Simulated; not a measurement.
# What SrZrO3 (model cell, started as cubic perovskite with Zr in the octahedra) distorts into, part 3 of 3

Wanted: the energy along a soft mode of SrZrO3 (model cell, started as cubic perovskite with Zr in the octahedra) and the structure at the end.

DFT PBEsol, scalar-relativistic, plane waves, PAW; PAW set soft_1.

So far. Step 5 (Energy along the mode, all amplitudes (two of the runs …): The lowest of the steps tried is at 0.45 Å, 42.4 meV/atom below the parent; the bottom of the well need not coincide with a step. Step 7 (The new phase in its own primitive cell): The largest force component left is 0.10 meV/Å and the pressure is 0.001 GPa, within the tolerances set. The cell now holds 13.70 Å³/atom. The relaxed cell has a, b, c = 5.796, 8.135, 5.814 Å (conventional setting).

The structure was built from a prototype and need not be the compound's stable phase.

### Step 8. Modes of the new phase, k-mesh 6×6×6

A relaxed structure may still be a saddle point, so its zone-centre modes are computed. The response to a homogeneous field gives the Born charges and the dielectric tensor.

The input, input.yaml:

```yaml
crystal:
  lattice:
    - [-2.8977636688, 4.0675840154, 2.9067869264]
    - [2.8977636688, -4.0675840154, 2.9067869264]
    - [2.8977636688, 4.0675840154, -2.9067869264]
  atoms:
    - { symbol: Sr, position: [0.2381280866, 0.9881280866, 0.25] }
    - { symbol: Sr, position: [0.7618719134, 0.0118719134, 0.75] }
    - { symbol: Zr, position: [0.5, 0.5, 0.0] }
    - { symbol: Zr, position: [0.0, 0.5, 0.5] }
    - { symbol: O, position: [0.3353274631, 0.5853274631, 0.75] }
    - { symbol: O, position: [0.6646725369, 0.4146725369, 0.25] }
    - { symbol: O, position: [0.7972039181, 0.0, 0.2972039181] }
    - { symbol: O, position: [0.2027960819, 0.0, 0.7027960819] }
    - { symbol: O, position: [0.7972039181, 0.5, 0.7972039181] }
    - { symbol: O, position: [0.2027960819, 0.5, 0.2027960819] }
kpoints:
  mp_grid: { grid: [6, 6, 6] }
hamiltonian:
  xc: pbesol
  pseudopotentials: { kind: paw, paw: { folder: soft_1 }, xc_functional: pbe }
scf:
  occupations: { method: fixed }
output:
  eigenvalues: true
phonons:
  method: dfpt
  dielectric: true
  rigid_motions: translations
```

Started as:

```console
dft run input.yaml --threads 4 --pin off --max-ram 16384MiB --backend cpu --events-out ev --progress --plain --runs-dir out
```

Numbers of over 12 decimals in the logs are rounded to 6 here.

Log:

```text
[...]
Crystal: 10 atoms, lattice volume = 137.048 Å³
Basis set: ecut = 420 eV, 2709 PW (Γ), exchange–correlation on 80×80×80 points (8 copies of the dense FFT grid, shifted against one another)
Bands: 50, of which v1, the nominal top of the filled ones, is band 40 counted from 1 (39 counted from 0)
Symmetry: 8 space group operations
k-points: 112 of 216 (irreducible under 1 space group operation, time reversal used)
[...]
SCF iter   1: F=—  HF=-18625.816383 eV  |F-HF|=—  |Δ(HF+E_count)|=         —  Δρ=5.70e-2  dr2=3.32e0  ethr=3.10e-3  ⟨swp⟩=5.7  Hψ=23623  notcnv=0  defer=778
[...]
SCF iter  11: F=-18625.240964 eV  HF=-18625.240964 eV  |F-HF|=0.00e0  |Δ(HF+E_count)|=  3.64e-10  Δρ=1.81e-7  dr2=3.82e-11  ethr=1.00e-12  ⟨swp⟩=22.2  Hψ=50195  notcnv=0
SCF 1 converged in 11 iterations: F = -18625.240964 eV  dr2 = 3.82e-11
[...]
NSCF: frozen V_eff on 5 k-points
DFPT response loops at Γ: preconditioner auto → none (the input reference at scf.mixing.eps_inf says where Resta's filter doesn't serve); β = 0.50; Broyden in place of MSR1
SCF converged after 11 iterations
Free energy (F): -18625.240964 eV
[...]
Internal energy: -18625.240964 eV  (E = F + TS)
E sigma→0 (E₀):  -18625.240964 eV
Fermi energy:    8.981886 eV
[...]
--- Band table (eV; the first three rows and the last of 112) ---
  k-point 0: bands = [... 36 lower, 8.7447, 8.7800, 8.8569, 8.9089, 12.5785, 12.8283, 12.9341, 14.1320, ... 6 higher]
  k-point 1: bands = [... 36 lower, 8.6294, 8.7270, 8.7769, 8.7828, 12.8753, 13.1151, 13.1543, 14.5236, ... 6 higher]
  k-point 2: bands = [... 36 lower, 8.4479, 8.5793, 8.6385, 8.7376, 13.5639, 13.7132, 13.7345, 14.9598, ... 6 higher]
  k-point 111: bands = [... 36 lower, 8.3955, 8.6711, 8.7312, 8.9819, 12.8935, 14.2123, 14.3959, 14.9532, ... 6 higher]
--- Phonons (Γ-DFPT): 12 representative perturbations + reference, on 112 of 216 k-points (Σ response iterations 48) ---
  k mesh reduced under 1 symmetry operation, with k and −k counted as one. Each operation leaves every solved perturbation unchanged. A smaller set is not considered because the run solves the response to a homogeneous field
  ASR residual: 3.293e-4 → 0.000e0 eV/Å²; symmetrization residual: 5.857e-6 eV/Å²
  ASR residual per site (eV/Å²): 3.29e-4 3.29e-4 7.87e-5 7.87e-5 8.69e-5 8.69e-5 1.64e-5 1.64e-5 1.64e-5 1.64e-5
  Γ frequencies (cm⁻¹): 0.00 0.00 0.00 72.63 76.88 92.34 130.30 139.81 144.77 148.15 169.04 185.43 190.92 211.17 215.98 217.12 265.43 278.12 306.36 321.02 329.62 366.81 377.39 406.54 483.82 494.17 521.81 543.03 551.30 786.02
  ε∞ (high-frequency dielectric tensor):
        4.625573     0.000000     0.000000
        0.000000     4.654535     0.000000
        0.000000     0.000000     4.702136
  ε⁰ (static dielectric tensor: ions relaxed, cell fixed):
       68.708874    -0.000000    -0.000000
       -0.000000    38.730877     0.000000
       -0.000000     0.000000    28.790848
  ε⁰ − ε∞ (ionic part):
       64.083300    -0.000000    -0.000000
       -0.000000    34.076343     0.000000
       -0.000000     0.000000    24.088712
  softest optical mode at Γ: 72.63 cm⁻¹; the repairs (sum rule, projections) moved no ω² at Γ by more than (2.12 cm⁻¹)²
  Born effective charges Z* (e; rows j = field, columns β = displacement):
    site 0:
         2.48658    0.00000    0.00000
         0.00000    2.38794   -0.00000
         0.00000   -0.00000    2.61793
    site 1:
         2.48658    0.00000    0.00000
         0.00000    2.38794   -0.00000
         0.00000   -0.00000    2.61793
    site 2:
         5.81652    0.00000    0.00000
         0.00000    5.99748   -0.34807
         0.00000    0.62492    5.99034
    site 3:
         5.81652    0.00000    0.00000
         0.00000    5.99748    0.34807
         0.00000   -0.62492    5.99034
    site 4:
        -1.73653    0.00000    0.00000
         0.00000   -4.63326   -0.00000
         0.00000   -0.00000   -2.06563
    site 5:
        -1.73653   -0.00000   -0.00000
         0.00000   -4.63326   -0.00000
         0.00000   -0.00000   -2.06563
    site 6:
        -3.28329    0.00000   -1.41620
        -0.00000   -1.87608   -0.00000
        -1.35809   -0.00000   -3.27133
    site 7:
        -3.28329    0.00000   -1.41620
         0.00000   -1.87608    0.00000
        -1.35809   -0.00000   -3.27133
    site 8:
        -3.28329    0.00000    1.41620
        -0.00000   -1.87608   -0.00000
         1.35809   -0.00000   -3.27133
    site 9:
        -3.28329    0.00000    1.41620
        -0.00000   -1.87608    0.00000
         1.35809   -0.00000   -3.27133
  Z* charge neutrality: 5.384e-5 e pre-enforcement
  k-mesh period / interband length: 34.8 Å / 1.61 Å = 21.66 at k = (0.0000, 0.0000, 0.0000), direct gap 3.670 eV — 14 or more, which is no proof of convergence
  optical modes at Γ without the LO–TO term, one row a degenerate level:
      ω (cm⁻¹)  modes    IR ((D/Å)²/amu)
         72.63      1             0.0000
[...]
optical modes at Γ + LO–TO along q̂ = [1.0000, 0.0000, 0.0000]:
      ω (cm⁻¹)  modes    IR ((D/Å)²/amu)
[...]
optical modes at Γ + LO–TO along q̂ = [0.0000, 1.0000, 0.0000]:
      ω (cm⁻¹)  modes    IR ((D/Å)²/amu)
[...]
optical modes at Γ + LO–TO along q̂ = [0.0000, 0.0000, 1.0000]:
      ω (cm⁻¹)  modes    IR ((D/Å)²/amu)
[...]
306.36      1             0.0000
        321.02      1            10.5283
        366.81      1             0.0000
        377.39      1             0.0000
        406.54      1             0.0000
        422.49      1             8.9441
        483.82      1            33.9480
        494.17      1            41.7397
        543.03      1             0.0000
        551.30      1             0.0000
        714.84      1            96.4710
        786.02      1             0.0000
```

It took 8.6 min on 4 threads of Arm Neoverse V1, shared host; peak memory 3.1 GiB; 33 min of CPU time.

This step gave:

* sum-rule residual before enforcement: 3.29e-4 eV/Å²
* miss of the charge sum rule: 5.38e-5 e
* point group: mmm
* highest optical mode at the zone centre (no LO-TO term): 786.0 cm⁻¹
* lowest optical zone-centre mode: 72.63 cm⁻¹
* mean high-frequency dielectric constant: 4.661
* largest Born charge (third of the trace): 5.935 e
* mean static dielectric constant: 45.41
* top of the zone-centre spectrum with the field: 786.0 cm⁻¹

Without the LO-TO term. Patterns of degenerate modes are one choice out of their space. The modes at Γ (shares of kinetic energy by element, %):

```csv
mode,frequency (cm⁻¹),symmetry,Sr %,Zr %,O %
1,0.0,acoustic,39,40,21
2,0.0,acoustic,39,40,21
3,0.0,acoustic,39,40,21
4,72.6,B2g,52,0,48
5,76.9,B3u,41,5,54
6,92.3,B1g,0,0,100
7,130.3,B3g,99,0,1
8,139.8,B2u,58,14,28
9,144.8,B2g,47,0,53
10,148.2,Ag,97,0,3
11,169.0,B1u,60,29,12
12,185.4,B3u,16,10,73
13,190.9,B2u,2,55,42
14,211.2,B3u,4,43,53
15,216.0,B1u,0,43,57
16,217.1,Au,0,8,92
17,265.4,Ag,3,0,97
18,278.1,B1u,1,37,62
19,306.4,Au,0,92,8
20,321.0,B2u,1,89,10
21,329.6,B1u,0,50,50
22,366.8,B2g,2,0,98
23,377.4,B3g,1,0,99
24,406.5,Ag,0,0,100
25,483.8,B2u,0,1,99
26,494.2,B3u,0,2,98
27,521.8,B1u,0,2,98
28,543.0,B3g,0,0,100
29,551.3,B1g,0,0,100
30,786.0,B3g,0,0,100
```

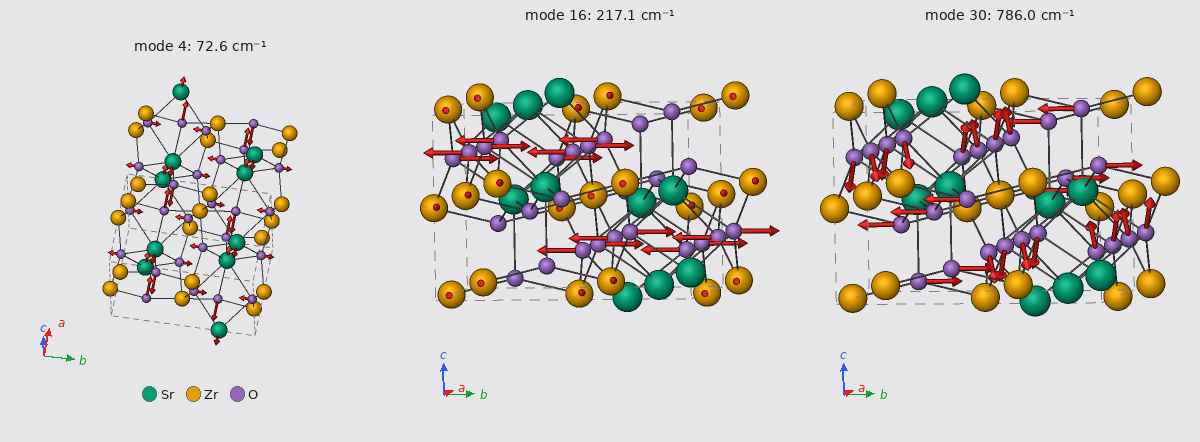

Displacement patterns of modes 4, 16 and 30 at Γ; arrows are exaggerated. 2×1×1 conventional cells are drawn. Some periodic images of atoms are drawn too.

Optical modes at the zone centre, without and with the macroscopic field of the longitudinal modes; each column is sorted by frequency, so a row need not hold one and the same mode. Modes with and without the field, by row:

```csv
rank among optical modes,no field (cm⁻¹),"q along (1, 0, 0) (cm⁻¹)","q along (0, 1, 0) (cm⁻¹)","q along (0, 0, 1) (cm⁻¹)"
1,72.6,72.6,72.6,72.6
2,76.9,92.3,76.9,76.9
3,92.3,122.1,92.3,92.3
4,130.3,130.3,130.3,130.3
5,139.8,139.8,144.8,139.8
6,144.8,144.8,148.2,144.8
7,148.2,148.2,151.6,148.2
8,169,169,169,171.4
9,185.4,185.5,185.4,185.4
10,190.9,190.9,211.2,190.9
11,211.2,216,216,211.2
12,216,217.1,217.1,217.1
13,217.1,265.4,265.4,265.4
14,265.4,278.1,278.1,277.3
15,278.1,306.4,292.5,301.1
16,306.4,321,306.4,306.4
17,321,329.6,329.6,321
18,329.6,359,366.8,366.8
19,366.8,366.8,377.4,377.4
20,377.4,377.4,389.7,406.5
21,406.5,406.5,406.5,422.5
22,483.8,483.8,494.2,483.8
23,494.2,521.8,521.8,494.2
24,521.8,543,543,543
25,543,551.3,551.3,551.3
26,551.3,704.9,691.9,714.8
27,786,786,786,786
```

Born charge (rows field, columns displacement) (e), principal values of the symmetric part by kind of site:

```csv
atom,atoms with these values,low,middle,high,mean
Sr1,2,2.39,2.49,2.62,2.50
Zr3,2,5.82,5.86,6.13,5.93
O5,2,-4.63,-2.07,-1.74,-2.81
O7,4,-4.66,-1.89,-1.88,-2.81
```

In full for Zr3:

```
 5.82  0.00  0.00
 0.00  6.00 -0.35
 0.00  0.62  5.99
```

High-frequency dielectric tensor:

```
4.63 0.00 0.00
0.00 4.65 0.00
0.00 0.00 4.70
```

Static dielectric tensor (ions relaxed, fixed cell):

```
68.71  0.00  0.00
 0.00 38.73  0.00
 0.00  0.00 28.79
```

Transverse modes. Infrared lines, with heights relative to the strongest:

```csv
position (cm⁻¹),relative intensity
73,0.0
77,32
92,0.0
130,0.0
140,25
145,0.0
148,0.0
169,5.5
185,0.3
191,83
211,79
216,100
217,0.0
265,0.0
278,0.8
306,0.0
321,19
330,28
367,0.0
377,0.0
406,0.0
484,62
494,76
522,61
543,0.0
551,0.0
786,0.0
```

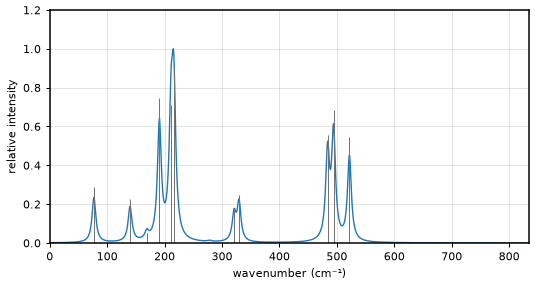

The infrared spectrum, broadened with Lorentzians of width 8 cm⁻¹; bars mark the lines.

Before it was imposed, the acoustic sum rule was missed by 3.3e-4 eV/Å² and the charge sum rule by 5.4e-5 e. Small misses are needed for a sound result but don't prove that mesh and cutoff are converged. The lowest optical mode is real, 72.6 cm⁻¹.

### Step 9. Results

```yaml
unstable_mode_of_the_parent: q = (-0.5, -0.5, -0.5), 183i cm⁻¹
depth_at_the_lowest_point_sampled: 42.4 meV/atom
largest_atomic_shift_at_that_point: 0.45 Å
space_group_reached_within_0p01_a: Imma
energy_gained_over_the_parent_first_relaxation_on_the_mesh_of_the_frozen_mode: 52.2 meV/atom
volume_per_atom_phase_reached: 13.7 Å³
gap_on_the_k_mesh_phase_reached: 3.60 eV
lowest_optical_zone_centre_mode_phase_reached: 72.6 cm⁻¹
highest_optical_mode_at_the_zone_centre_no_lo_to_term_phase_reached: 786 cm⁻¹
```

What this shows: Along this mode the structure falls into Imma, 52.2 meV/atom below the parent. At the parent's cell the well is 42.39 meV/atom deep on the steps tried, with its lowest point at a shift of 0.45 Å. Relaxing atoms and cell changes the gain by +9.79 meV/atom against the lowest step (energies at zero smearing). The new phase has no imaginary mode at the zone centre of its cell; other wavevectors were not checked. Of the 4 patterns followed to their end from this parent, this one reaches the lowest energy. Each path keeps the symmetry of its pattern, so a lower phase may lie along a pattern not tried. The PAW files were made for PBE and serve the other functionals too. The starting cell was built on a prototype and not taken from a measurement, so the phase need not exist.

[Logs are printed without paths, hosts, clocks, repeated set-up lines and the standing remarks that a program may print on its own settings, such as how far it seeks lower states.]

[Hosts, paths, dates, database ids (printed as entryN), source tags and the programs' standing remarks are cut or masked in the printed files.]
